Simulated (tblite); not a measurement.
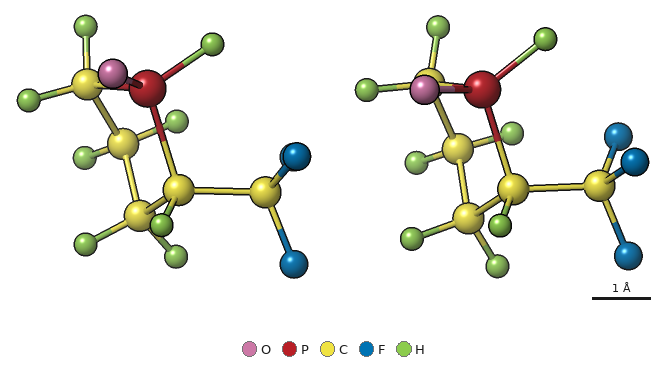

Two geometries of C₅H₈F₃OP, drawn at one scale. One is the start of a relaxation, the other its converged end. Style: ball-and-stick. Shown from a free direction.

Level of theory: tblite, GFN2-xTB geometry optimisation, gas phase. 

### Which of the two is the end point?

The left one is the relaxed one. The largest move after the best rigid fit is that of the O atom, 0.48 Å. Largest moves by element: O 0.48 Å, F 0.41 Å, H 0.35 Å, C 0.16 Å, P 0.04 Å. Some distances before and after: O–P 1.512 → 1.459 Å, C–P 1.834 → 1.863 Å, C–H 1.109 → 1.094 Å, C–C 1.514 → 1.524 Å. Bond angles that change, for instance: O–P–C 108.4° → 119.3°, O–P–C 108.0° → 115.3°, C–P–H 111.2° → 104.7°. The energy falls by 0.328 eV in 65 geometry steps.

The GFN2-xTB geometry optimisation behind this (18 atoms in its input) needed 0.51 s of wall time on one thread of Arm Neoverse V1, with a peak memory of 0.17 GiB. The host was shared, so the time is rough.
